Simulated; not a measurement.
# Hf2NF2 MXene monolayer in a perpendicular field

Wanted: the out-of-plane response of the Hf2NF2 MXene monolayer. A positive field points along +c.

Main program and level: unnamed code; plane-wave DFT, PBE-D3(BJ), built-in PAW.

### 1. Set-up

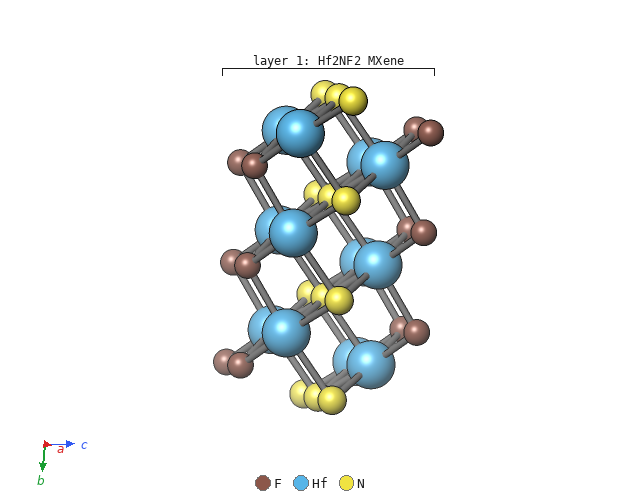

Start, viewed from the side, with the c axis across the page; fluorine brown, hafnium blue, nitrogen yellow. 2×3×1 cells are drawn. Some periodic images of atoms are drawn too.

The cell holds 5 atoms: 2 F, 2 Hf and 1 N. Its edges and angles: a = 3.217 Å, b = 3.217 Å, c = 40.384 Å, α = 90.0°, β = 90.0°, γ = 120.0°. Vacuum lies along c.

### 2. Relaxing the slab

The starting cell is a guess, so the in-plane lattice and the atoms are relaxed first, with the slab cut off from its images along the normal.

File input.yaml:

```yaml
crystal:
  lattice:
    - [3.2175, 0.0, 0.0]
    - [-1.60875, 2.7864367367, 0.0]
    - [0.0, 0.0, 40.3840795587]
  atoms:
    - { symbol: F, position: [0.3333333333, 0.6666666667, 0.4420058646] }
    - { symbol: Hf, position: [0.6666666667, 0.3333333333, 0.4685633598], spin: 1.0 }
    - { symbol: "N", position: [0.0, 0.0, 0.5] }
    - { symbol: Hf, position: [0.3333333333, 0.6666666667, 0.5314366402], spin: 1.0 }
    - { symbol: F, position: [0.6666666667, 0.3333333333, 0.5579941354] }
  periodic: [true, true, false]
magnetization:
  spin_polarized: true
kpoints:
  mp_grid: { grid: [12, 12, 1] }
hamiltonian:
  xc: pbe
  dispersion: d3bj
scf:
  occupations: { method: fermi_dirac, width: 0.05 }
  convergence: { dr2_threshold: 1.0e-09 }
relax:
  f_tol: 0.004
  max_steps: 90
  cell: {}
output:
  write_potential: true
  write_density: true
  volumetric_format: npy
```

Run with:

```sh
dft run input.yaml --threads 2 --pin off --max-ram 3072MiB --backend cpu --events-out ev --progress --plain --runs-dir out
```

Numbers of over 12 decimals in the logs are rounded to 6 here.

What it wrote:

```text
Warning: relax.cell: scf.convergence.dr2_threshold = 1e-9 eV is looser than the 2.31887077311e-10 eV advised for a relaxation that steers and ends on the stress (1e-10 eV for each atom of the cell: 5, times the square of relax.cell.stress_2d_tol = 0.05 N/m over 14.7 Å (the atoms' height at the walk's start and 5 Å past either face), 3.405e-2 GPa, over a crystal's default 0.05). What an SCF threshold leaves in a stress goes as its square root, and in the free energy as the threshold itself, and one threshold admits the most on a small cell: [figures from the program's tests cut] Set scf.convergence.dr2_threshold to 2.31887077311e-10 eV or tighter. [rest of the remark cut]
Engine: dft, x86_64-unknown-linux-gnu
Pseudopotentials: kind: paw
Pseudopotential: F, paw, valence charge 7, recommended cutoff 420 eV (normal), F.paw
Pseudopotential: Hf, paw, valence charge 26, recommended cutoff 420 eV (normal), Hf.paw
Pseudopotential: N, paw, valence charge 5, recommended cutoff 420 eV (normal), N.paw
Functional definition: PBE
  parameter kappa = 0.804
  parameter beta = 0.066725
  exchange = pbe_x(kappa = kappa, mu = beta*pi^2/3)
  correlation = pbe_c(beta = beta)
Crystal: 5 atoms, lattice volume = 362.058 Å³
Basis set: ecut = 420 eV, 7167 PW (Γ), exchange–correlation on 48×48×540 points (8 copies of the dense FFT grid, shifted against one another)
Bands: 44, of which v1, the nominal top of the filled ones, is band 36 counted from 1 (35 counted from 0)
Symmetry: 12 space group operations
Space group: P-3m1 (ITA 164), of the structure as read, at distance tolerance 7.1e-5 Å
Magnetic group: BNS 164.85 (UNI 1315), of the structure as read, at distance tolerance 7.1e-5 Å
k-points: 19 of 144
Non-local potential: F, projectors of the file, l = 0: 2, l = 1: 2, l = 2: 1
Non-local potential: Hf, projectors of the file, l = 0: 3, l = 1: 2, l = 2: 2, l = 3: 3
Non-local potential: N, projectors of the file, l = 0: 2, l = 1: 2, l = 2: 1
PAW form: soft (Blöchl's): semilocal exchange-correlation on the pseudo side does not see the compensation charge
PAW one-centre angular grid: F, 110 points (default); XC on 64 Gauss nodes
PAW one-centre angular grid: Hf, 590 points (default); XC on 64 Gauss nodes
PAW one-centre angular grid: N, 110 points (default); XC on 64 Gauss nodes
Initial density: superposition of atomic densities (neutral atoms: chi_scale 0, normalization atom)
Starting moments: Σ|m| = 2 μB on 2 of 5 sites
Initial wavefunctions: pseudopotential atomic-orbital guess
Functional: x = pbe(κ = 0.804, μ = 0.219515), c = pbe(β = 0.066725)
SCF iter   1: F=—  HF=-33453.087303 eV  |F-HF|=—  |Δ(HF+E_count)|=         —  Δρ=2.73e-2 (↑2.73e-2 ↓2.66e-2)  dr2=1.70e1  dr2_m=1.27e-1  M=0.634 μB ∫|m|=0.693 μB  β_m=0.30  ethr=3.10e-3  ⟨swp⟩=14.2  Hψ=10709  notcnv=0  defer=4
Mixer restart at iter 1: flushing history
preconditioner: auto → LDOS  [metal: Δε(μ)=0.044 eV  Ē_g=18.837 eV  σ=0.050 eV  W_gap=0.21  n_scr=26 (ndim 8)  ℏωp=16.0 eV  f_vac=0.810  D(μ)=1.79/eV (n_scr^D=12)]
spin=Collinear: LDOS preconditioning applied to the charge; magnetization (m = ρ↑ − ρ↓) channel mixes plain (no charge-response kernel on spin).
SCF iter   2: F=—  HF=-33450.205616 eV  |F-HF|=—  |Δ(HF+E_count)|=    2.88e0  Δρ=1.51e-2 (↑1.51e-2 ↓1.44e-2)  dr2=5.81e0  dr2_m=7.78e-2  M=0.501 μB ∫|m|=0.569 μB  β_m=0.48  ethr=3.10e-3  ⟨swp⟩=4.0  Hψ=4031  notcnv=0  defer=83
SCF iter   3: F=—  HF=-33448.984569 eV  |F-HF|=—  |Δ(HF+E_count)|=    1.22e0  Δρ=4.56e-3 (↑4.56e-3 ↓3.77e-3)  dr2=1.23e-1  dr2_m=1.67e-2  M=0.231 μB ∫|m|=0.301 μB  β_m=0.56  ethr=3.10e-3  ⟨swp⟩=5.0  Hψ=3851  notcnv=0  defer=87
SCF iter   4: F=—  HF=-33449.075697 eV  |F-HF|=—  |Δ(HF+E_count)|=         —  Δρ=2.30e-3 (↑2.30e-3 ↓1.99e-3)  dr2=1.94e-2  dr2_m=6.90e-3  M=0.064 μB ∫|m|=0.110 μB  β_m=0.56  ethr=1.74e-4  ⟨swp⟩=5.2  Hψ=4655  notcnv=0  defer=74
SCF iter   5: F=—  HF=-33449.086364 eV  |F-HF|=—  |Δ(HF+E_count)|=   1.07e-2  Δρ=9.78e-4 (↑9.78e-4 ↓8.38e-4)  dr2=3.54e-3  dr2_m=1.58e-3  M=0.035 μB ∫|m|=0.063 μB  β_m=0.74  ethr=2.73e-5  ⟨swp⟩=4.5  Hψ=4073  notcnv=0  defer=80
SCF iter   6: F=—  HF=-33449.091949 eV  |F-HF|=—  |Δ(HF+E_count)|=   5.59e-3  Δρ=2.96e-4 (↑2.86e-4 ↓2.96e-4)  dr2=7.85e-4  dr2_m=1.10e-4  M=0.010 μB ∫|m|=0.018 μB  β_m=0.61  ethr=4.98e-6  ⟨swp⟩=4.4  Hψ=4441  notcnv=0  defer=80
SCF iter   7: F=—  HF=-33449.091239 eV  |F-HF|=—  |Δ(HF+E_count)|=   7.10e-4  Δρ=1.43e-4 (↑1.33e-4 ↓1.43e-4)  dr2=1.02e-4  dr2_m=4.36e-5  M=0.005 μB ∫|m|=0.011 μB  β_m=0.80  ethr=1.11e-6  ⟨swp⟩=3.4  Hψ=4084  notcnv=0  defer=77
SCF iter   8: F=—  HF=-33449.091356 eV  |F-HF|=—  |Δ(HF+E_count)|=   1.17e-4  Δρ=3.50e-5 (↑3.08e-5 ↓3.50e-5)  dr2=6.00e-6  dr2_m=2.26e-6  M=0.001 μB ∫|m|=0.002 μB  β_m=0.78  ethr=1.44e-7  ⟨swp⟩=3.7  Hψ=4242  notcnv=0  defer=77
SCF iter   9: F=—  HF=-33449.091390 eV  |F-HF|=—  |Δ(HF+E_count)|=   3.40e-5  Δρ=1.09e-5 (↑1.09e-5 ↓1.09e-5)  dr2=5.11e-7  dr2_m=2.64e-7  M=0.000 μB ∫|m|=0.001 μB  β_m=0.89  ethr=8.45e-9  ⟨swp⟩=3.5  Hψ=3877  notcnv=0  defer=77
SCF iter  10: F=—  HF=-33449.091391 eV  |F-HF|=—  |Δ(HF+E_count)|=   1.02e-6  Δρ=6.66e-6 (↑5.38e-6 ↓6.66e-6)  dr2=5.96e-7  dr2_m=1.05e-8  M=0.000 μB ∫|m|=0.000 μB  β_m=0.75  ethr=7.20e-10  ⟨swp⟩=4.1  Hψ=4394  notcnv=0  defer=77
SCF iter  11: F=—  HF=-33449.091391 eV  |F-HF|=—  |Δ(HF+E_count)|=   8.04e-8  Δρ=1.37e-6 (↑1.37e-6 ↓1.12e-6)  dr2=1.32e-8  dr2_m=2.34e-9  M=0.000 μB ∫|m|=0.000 μB  β_m=0.69  ethr=7.20e-10  ⟨swp⟩=2.7  Hψ=3209  notcnv=0  defer=77
SCF iter  12: F=—  HF=-33449.091391 eV  |F-HF|=—  |Δ(HF+E_count)|=   1.22e-8  Δρ=7.12e-7 (↑5.11e-7 ↓7.12e-7)  dr2=7.79e-10  dr2_m=9.33e-10  M=0.000 μB ∫|m|=0.000 μB  β_m=0.81  ethr=1.86e-11  ⟨swp⟩=4.1  Hψ=4244  notcnv=0  defer=77
SCF iter  13: F=—  HF=-33449.091391 eV  |F-HF|=—  |Δ(HF+E_count)|=   1.29e-8  Δρ=3.65e-7 (↑3.65e-7 ↓2.46e-7)  dr2=5.40e-10  dr2_m=1.81e-10  M=0.000 μB ∫|m|=0.000 μB  β_m=0.80  ethr=1.10e-12  ⟨swp⟩=4.2  Hψ=4318  notcnv=0  defer=77
SCF iter  14: F=-33449.091391 eV  HF=-33449.091391 eV  |F-HF|=1.60e-10  |Δ(HF+E_count)|=   1.34e-9  Δρ=9.30e-8 (↑9.30e-8 ↓8.62e-8)  dr2=2.15e-11  dr2_m=2.10e-11  M=0.000 μB ∫|m|=0.000 μB  ethr=1.00e-12  ⟨swp⟩=9.2  Hψ=13729  notcnv=0
[...]
relax step   8: F+E_penalty+E_count = -33450.13002805 eV  Δ(F+E_penalty+E_count) = +4.615e-5 eV  max|allowed force component| = 2.654e-3 eV/Å  Δτ_max = 0.0008 Å  P = -0.000 N/m  Ω = 355.119 Å³  energy of the carried Pulay correction = +4.506e-3 eV  fix = [c, alpha, beta]  reactions: c -0.000 N/m  (7 SCF iters, accepted)
relax step   9: F+E_penalty+E_count = -33450.12598304 eV  Δ(F+E_penalty+E_count) = +4.045e-3 eV  max|allowed force component| = 2.874e-3 eV/Å  Δτ_max = 0.0000 Å  P = -0.095 N/m  Ω = 355.119 Å³  fix = [c, alpha, beta]  reactions: c -0.000 N/m  stress off target by 9.53e-2 N/m on what of the cell is left free  SCF on the basis re-selected at this cell (its energy is not comparable with the rows above)  (6 SCF iters)
relax step  10: F+E_penalty+E_count = -33450.12636389 eV  Δ(F+E_penalty+E_count) = -3.808e-4 eV  max|allowed force component| = 2.667e-3 eV/Å  Δτ_max = 0.0033 Å  P = +0.004 N/m  Ω = 354.600 Å³  energy of the carried Pulay correction = +3.473e-4 eV  fix = [c, alpha, beta]  reactions: c +0.000 N/m  (8 SCF iters, accepted)
iter 1 solved again at ethr=5.14e-7 eV; its pass at ethr=3.10e-3 eV (dr2=3.65e-4 eV) is discarded
SCF iter   1: F=—  HF=-33450.126105 eV  |F-HF|=—  |Δ(HF+E_count)|=         —  Δρ=4.19e-6 (↑4.17e-6 ↓4.19e-6)  dr2=5.26e-8  dr2_m=1.35e-11  M=0.000 μB ∫|m|=0.000 μB  β_m=0.65  ethr=5.14e-7  ⟨swp⟩=6.6  Hψ=18100  notcnv=0
eigensolver tolerance schedule: the retry pair's looser diagonalisation over-reported the residual by 6933.68 of it (diagonalisation noise at an unbounded share of the residual, at the tolerance the schedule requests for it); recorded, not acted on — ethr = c·dr2/N_el stays at c = 1.0e-1
preconditioner: auto → Resta (q_TF=auto, 2.087 Å⁻¹)  ε∞=1.8  [insulator: Δε(μ)=0.124 eV  Ē_g=18.411 eV  σ=0.050 eV  W_gap=0.54  n_scr=26 (ndim 8)  ℏωp=16.1 eV  f_vac=0.815  D(μ)=1.43/eV (n_scr^D=10)  ε∞_Penn≈1.8  vacuum switching on, ρ_ref=2.5e-2 e/Å³]
spin=Collinear: Resta preconditioning applied to the charge; magnetization (m = ρ↑ − ρ↓) channel mixes plain (no charge-response kernel on spin).
SCF iter   2: F=—  HF=-33450.125973 eV  |F-HF|=—  |Δ(HF+E_count)|=   1.32e-4  Δρ=2.85e-6 (↑2.85e-6 ↓2.84e-6)  dr2=6.68e-8  dr2_m=4.61e-12  M=0.000 μB ∫|m|=0.000 μB  β_m=0.35  ethr=7.41e-11  ⟨swp⟩=6.3  Hψ=7396  notcnv=0
SCF iter   3: F=—  HF=-33450.125973 eV  |F-HF|=—  |Δ(HF+E_count)|=   1.62e-8  Δρ=1.29e-6 (↑1.29e-6 ↓1.29e-6)  dr2=5.81e-9  dr2_m=4.70e-12  M=0.000 μB ∫|m|=0.000 μB  β_m=0.64  ethr=7.41e-11  ⟨swp⟩=2.9  Hψ=3108  notcnv=0
SCF iter   4: F=—  HF=-33450.125973 eV  |F-HF|=—  |Δ(HF+E_count)|=   4.61e-9  Δρ=3.99e-7 (↑3.98e-7 ↓3.99e-7)  dr2=1.16e-9  dr2_m=1.40e-12  M=0.000 μB ∫|m|=0.000 μB  β_m=0.64  ethr=8.19e-12  ⟨swp⟩=3.7  Hψ=4148  notcnv=0
SCF iter   5: F=-33450.125973 eV  HF=-33450.125973 eV  |F-HF|=2.18e-10  |Δ(HF+E_count)|=  6.62e-10  Δρ=2.08e-7 (↑2.08e-7 ↓2.05e-7)  dr2=2.76e-10  dr2_m=2.78e-13  M=0.000 μB ∫|m|=0.000 μB  ethr=1.41e-12  ⟨swp⟩=15.1  Hψ=17161  notcnv=0
the starting moments were not kept: the SCF closed with an absolute magnetisation of 1.2e-6 μB, where they sum to 2 μB in size (2 sites). That is at most 0.1 of that sum. Measured as dr2_m measures the in/out step, that magnetisation stands 1.5e-13 eV from none, at or under the dr2_threshold of 1.0e-9 eV: it is no larger than a step whose dr2_m would equal this threshold.
SCF 11 converged in 5 iterations: F = -33450.125973 eV  dr2 = 2.76e-10
relax step  11: F+E_penalty+E_count = -33450.12597334 eV  Δ(F+E_penalty+E_count) = +3.905e-4 eV  max|allowed force component| = 2.639e-3 eV/Å  Δτ_max = 0.0000 Å  P = -0.001 N/m  Ω = 354.600 Å³  fix = [c, alpha, beta]  reactions: c -0.000 N/m  stress off target by 8.17e-4 N/m on what of the cell is left free  SCF on the basis re-selected at this cell (its energy is not comparable with the rows above)  (5 SCF iters)
basis re-selected at this cell: Δ(F+E_penalty+E_count) = +3.905e-4 eV, ΔP = -0.005 N/m vs the last step (what re-selecting the basis moved, of the pressure what is left beyond the Pulay correction that the steps carried, after the strain that the cell walked since its last selection, with what the two solves' SCF thresholds leave and, on support functions, any second-order correction that the steps lacked; it is no m [...]
WARN: The output density's exchange-correlation potential varies sharply where the density is thin. Do not read a vacuum level from v_tot or v_xc, or from such a field of the output density. On a cell that repeats whose density bears no net charge and no dipole along the vacuum's axis use v_es (v_loc + v_h of the components); under efield.dipole_correction with no amplitude use v_es + v_field, which holds any externa [...]
SCF converged after 5 iterations
Magnetization: 0.0000 μB (35.5000 up, 35.5000 down)
Absolute magnetization: 0.0000 μB (∫|ρ↑−ρ↓|, with the PAW one-centre terms)
Spin contamination: 0.0000 ħ² per cell (⟨S²⟩ above its minimum at these occupations)
Per-site moments (μB) at R_I (Å): [(1.3052941107790283e-8, 0.948843), (1.3156718681156828e-7, 0.907455), (-1.6611206635792428e-7, 0.907455), (1.315671868342957e-7, 0.907455), (1.3052941135861208e-8, 0.948843)]
Free energy (F): -33450.125973 eV
Harris-Foulkes:  -33450.125973 eV  (|F-HF|=2.18e-10)
Internal energy: -33450.114175 eV  (E = F + TS)
E sigma→0 (E₀):  -33450.120074 eV
Entropy (-TS):   -0.011798 eV (-2.360 meV/atom)
Fermi energy:    -3.358041 eV
--- Per-component energies (eV) ---
  E_band       = -1524.299905
  E_kinetic    = 1396.476440
  E_local      = -439657.481465  (includes V_loc(G=0)·N_el)
  E_nonlocal   = -2296.606674
  E_hartree    = 218574.526965
  E_xc         = -821.170170
  E_vxc        = -815.813847  (∫ρ·V_xc dr)
  E_paw        = -14381.464132  (= ΣΔE_a)
  E_vpaw       = 2700.067924  (= ΣTr[D̂ρ^β])
  E_aug_tail   = 0.004232  (compensation charges beyond the density's cutoff)
  E_ewald      = 203736.513200
  E_disp       = -0.912572  (pairwise vdW)
  E_smearing   = -0.011798  (= −TS)
  E_closure    = -0.000000  (closes the sum)
  Σ components = -33450.125973   (vs F -33450.125973, Δ=0.00e0)
--- Forces (eV/Å), atoms counted from 1 ---
  atom   1  F      0.00000000    -0.00000000     0.00263935
  atom   2  Hf     0.00000000     0.00000000     0.00059207
  atom   3  N      0.00000000    -0.00000000     0.00000000
  atom   4  Hf     0.00000000    -0.00000000    -0.00059207
  atom   5  F      0.00000000     0.00000000    -0.00263935
  max |Σ_I F_I| component: 3.70e-17 eV/Å
--- 2D stress c σ (N/m, compression-positive) ---
       -0.000817       0.000000       0.000000
        0.000000      -0.000817       0.000000
        0.000000       0.000000       0.000000
  P = ½ c Tr σ = -0.0008 N/m
--- Band table (eV; the first three rows and the last of 38) ---
  k-point 0 ↑: bands = [... 32 lower, -9.0798, -9.0798, -3.7870, -3.6949, -3.6949, -3.2263, -2.3236, -1.3126, ... 4 higher]
  k-point 1 ↑: bands = [... 32 lower, -9.2830, -9.1140, -4.1077, -3.7074, -3.5247, -2.9238, -2.0312, -1.7172, ... 4 higher]
  k-point 2 ↑: bands = [... 32 lower, -9.6732, -9.1854, -4.8413, -3.4821, -3.0335, -2.4135, -1.9190, -1.4570, ... 4 higher]
  k-point 18 ↓: bands = [... 32 lower, -10.1998, -9.5703, -3.5473, -3.2148, -3.2148, -1.4381, -0.2780, -0.2780, ... 4 higher]
  the weakly bound empty levels are not read free of the cell's end (no_gap_told)
--- Relaxed structure (9 steps of the walk, 8 accepted, 2 SCFs on fresh bases) ---
  F+E_penalty+E_count = -33450.12597334 eV   max|allowed force component| = 2.639e-3 eV/Å   (the final SCF, on the basis selected at the relaxed cell)
  cell:  # Å, volume = 354.5996 Å³
    - [3.184188, 0.0, 0.0]
    - [-1.592094, 2.757588, 0.0]
    - [0.0, 0.0, 40.3840795587]
  atoms:
    - { symbol: F, position: [0.333333, 0.666667, 0.435847] }
    - { symbol: Hf, position: [0.666667, 0.333333, 0.470081] }
    - { symbol: N, position: [0, 0, 0.500000] }
    - { symbol: Hf, position: [0.333333, 0.666667, 0.529919] }
    - { symbol: F, position: [0.666667, 0.333333, 0.564153] }
```

Run time: 3.1 min. Hardware: 2 threads of Intel Xeon Platinum 8375C at 2.90GHz (Ice Lake), shared host; peak memory 0.98 GiB; 6.1 min of CPU time.

The steps of the relaxation:

```
step  energy less that of the first step (eV)  largest force component (eV/Å)  volume (Å³)
   1                                   0.0000                          4.6191       362.06
   2                                  -0.9037                          1.7711       365.15
   3                                  -1.0283                          0.1016       361.91
   4                                  -1.0328                          0.0847       359.31
   5                                  -1.0384                          0.1643       353.61
   6                                  -1.0387                          0.0279       355.00
   7                                  -1.0385                          0.0308       355.27
   8                                  -1.0386                          0.0027       355.12
  9*                                  -1.0346                          0.0029       355.12
  10                                  -1.0350                          0.0027       354.60
 11*                                  -1.0346                          0.0026       354.60
```

Relaxation steps marked * repeat the geometry before them on a plane-wave basis chosen anew for their cell, so energy and pressure can jump there. Relaxation step 7 was tried and not accepted.

The run keeps the 12 symmetry operations that it works with, so distortions that break them were not tested.

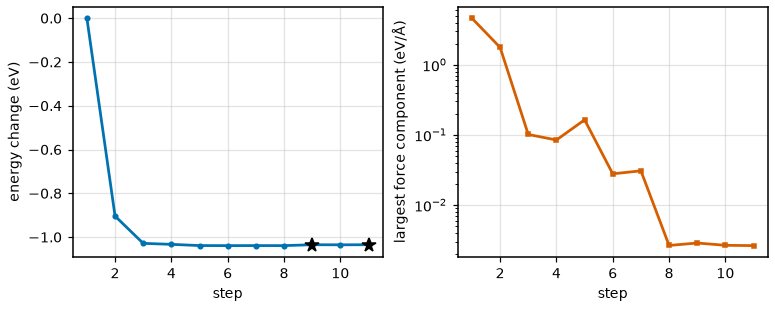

Energy and largest force along the relaxation. Stars mark steps on a basis chosen anew.

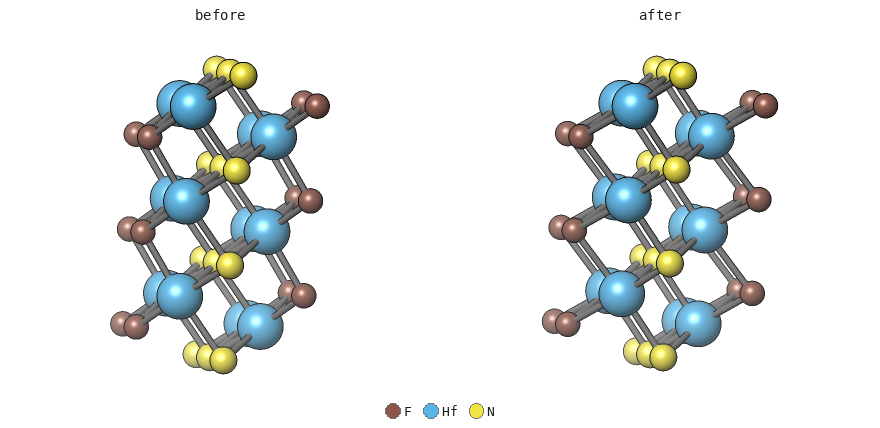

The structure before and after the relaxation, drawn at the same scale.

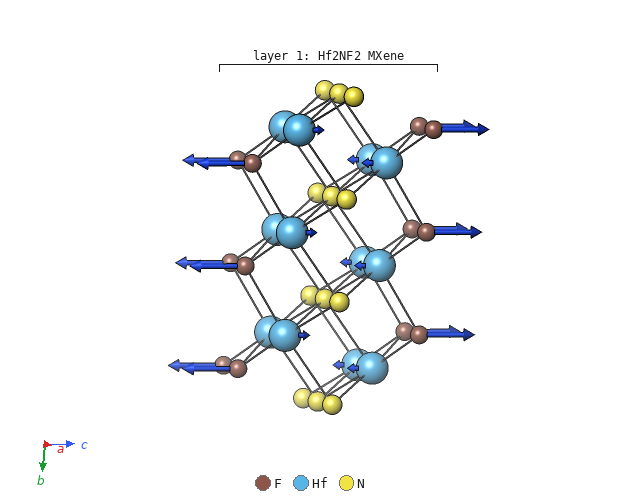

Displacements in the relaxation, exaggerated, measured against the changing cell; the longest in the cell stands for 0.25 Å. 2×3×1 cells are drawn. Some periodic images of atoms are drawn too.

```
cell as run  before  after  change
      a (Å)   3.217  3.184  -1.0 %
      b (Å)   3.217  3.184  -1.0 %
```

The atoms that moved most (Å, along periodic axes as changes of fractional coordinates times the final cell, across vacuum about the mean position):

```
atom     dx     dy      dz  length
  F1  0.000  0.000  -0.249   0.249
  F5  0.000  0.000   0.249   0.249
 Hf4  0.000  0.000  -0.061   0.061
 Hf2  0.000  0.000   0.061   0.061
```

The relaxed structure:

```xyz
5
Lattice="3.1842 0.0000 0.0000 -1.5921 2.7576 0.0000 0.0000 0.0000 40.3841" Properties=species:S:1:pos:R:3
F     0.0000    1.8384   17.6013
Hf    1.5921    0.9192   18.9838
N     0.0000    0.0000   20.1920
Hf    0.0000    1.8384   21.4003
F     1.5921    0.9192   22.7828
```

This step gave:

```
energy at zero smearing : -33450.1201 eV
```

The lattice constant a goes from 3.217 to 3.184 Å.

[end of part 1 of 2]

[Logs are printed without paths, hosts, clocks, repeated set-up lines and the standing remarks that a program may print on its own settings, such as how far it seeks lower states.]

[Hosts, paths, dates, database ids (printed as entryN), source tags and the programs' standing remarks are cut or masked in the printed files.]

[Maps of the electrostatic potential energy from the program leave out the sawtooth potential of an applied field or a dipole correction, so their vacuum need not be flat; planar profiles and work functions include it.]
